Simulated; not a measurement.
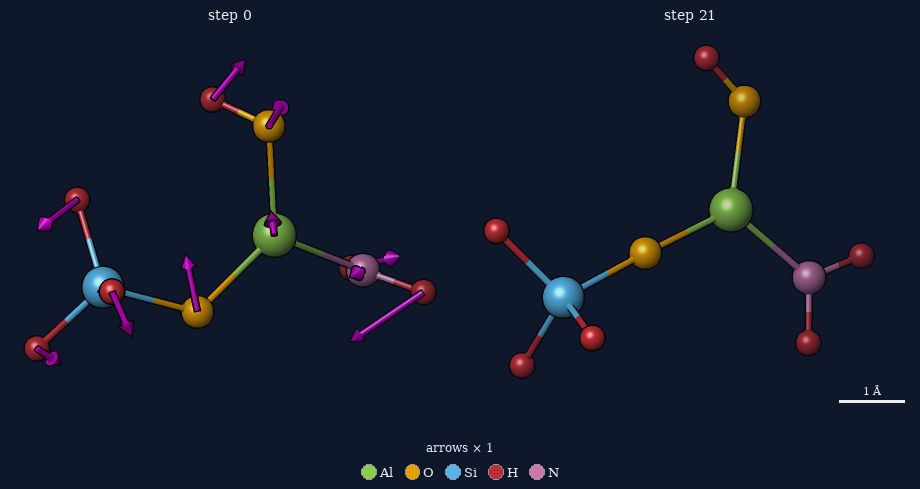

The structure of AlSiNH6O2 before (left) and after (right) a relaxation, at one scale. The purple arrows give the displacements, at their true length.

Style: ball-and-stick. Shown at a tilt.

The run prepares the start of a later molecular dynamics calculation, from a guessed geometry.

Method: RKS B3LYP-D4/def2-SVP.

Input
```yaml
crystal:
  periodic: [false, false, false]
  atoms:
    - { symbol: Al, position_ang: [0.0, 0.0, 0.0] }
    - { symbol: O, position_ang: [0.0, 0.0, 1.78] }
    - { symbol: Si, position_ang: [-1.3147, -0.4067, 2.7436] }
    - { symbol: H, position_ang: [-2.239, -1.2403, 1.9804] }
    - { symbol: H, position_ang: [-0.8506, -1.1432, 3.9157] }
    - { symbol: H, position_ang: [-1.9987, 0.8095, 3.1733] }
    - { symbol: "N", position_ang: [1.6627, 0.0, -0.96] }
    - { symbol: H, position_ang: [2.1293, -0.9179, -1.2118] }
    - { symbol: H, position_ang: [2.1141, 0.9179, -1.2382] }
    - { symbol: O, position_ang: [-1.5415, 0.0, -0.89] }
    - { symbol: H, position_ang: [-2.0512, -0.8467, -0.6815] }
basis:
  gaussian: { orbitals: def2-SVP }
hamiltonian:
  xc: b3lyp
  dispersion: d4
relax:
  f_tol: 0.02
  max_steps: 40
```

Launched with:
```bash
dft run input.yaml --threads 4 --pin off --max-ram 5120MiB --backend cpu --events-out ev --progress --plain --runs-dir out
```

Question: What changed between the two?

Answer: H9 moves most after the best rigid fit: 1.41 Å. Largest moves by element: H 1.41 Å, O 1.03 Å, Al 0.46 Å, N 0.36 Å, Si 0.17 Å. Some distances before and after: Al1–N7 1.920 → 1.760 Å, Al1–O10 1.780 → 1.699 Å, O10–H11 1.010 → 0.960 Å, N7–H8 1.060 → 1.014 Å. Bond angles that change, for instance: Al1–O2–Si3 125.0° → 178.4°, Al1–O10–H11 109.5° → 125.8°, H8–N7–H9 120.0° → 110.5°. Among other motions, groups turn about Al1–N7 by about 90°, Al1–O10 by about 65°. After 18 accepted moves (21 points after the start) the energy has fallen by 1.186 eV. The largest force component goes from 2 to 0.00089 eV/Å. The line search rejected the trial steps at points 11, 14, 20 of the run, counted from 0. The forces were under the threshold at step 12 (counted from 0), but the run went on from there. Cost: 33 s on 4 threads of Arm Neoverse V1 (shared host), peak memory 0.24 GiB.
